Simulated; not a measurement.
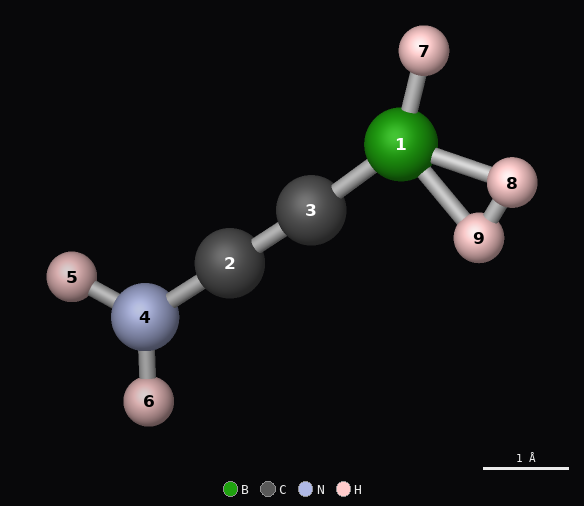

The species has charge +1 and is a spin singlet. The geometry was computed by an optimisation with PBE0-D4/def2-TZVP. No frequency run is at hand to confirm it as a minimum.

Give the bond lengths.

| bond | length (Å) |
| --- | --- |
| B1–C3 | 1.417 |
| B1–H7 | 1.181 |
| B1–H8 | 1.438 |
| B1–H9 | 1.445 |
| C2–C3 | 1.235 |
| C2–N4 | 1.277 |
| N4–H5 | 1.013 |
| N4–H6 | 1.013 |
| H8–H9 | 0.808 |

Time and hardware: the PBE0-D4/def2-TZVP run behind this (9 atoms in its input) needed 25 s on 2 threads of Arm Neoverse V2. The host was shared, so the time is rough. The program was a development build.
